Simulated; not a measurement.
Molecule: BOCl, SMILES O=BCl.

Kohn-Sham orbital energies near the frontier, LDA (SPW92)/def2-TZVPP with the program, at a PBE0-D4/def2-TZVP geometry (a minimum by its frequencies), isolated molecule; empty levels in grey, levels within 0.03 eV side by side.

Question: Where do the frontier orbitals lie?

Answer: HOMO at −8.66 eV, LUMO at −1.20 eV, 7.46 eV apart.

Question: Is the HOMO or the LUMO degenerate, or nearly so?

Answer: The HOMO is one of 2 levels that coincide within 0.005 eV and the LUMO stands alone.

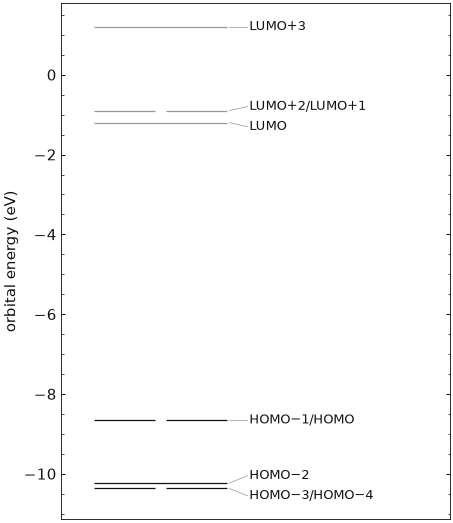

Caveats: empty levels above zero depend strongly on the basis.

Run times: of two timed runs behind this (inputs of 3 atoms), the shorter took 0.3 s of wall time and the longer 11 s, on 2 threads of AMD EPYC 7R13. The hosts were shared with other jobs. The program was a development build.
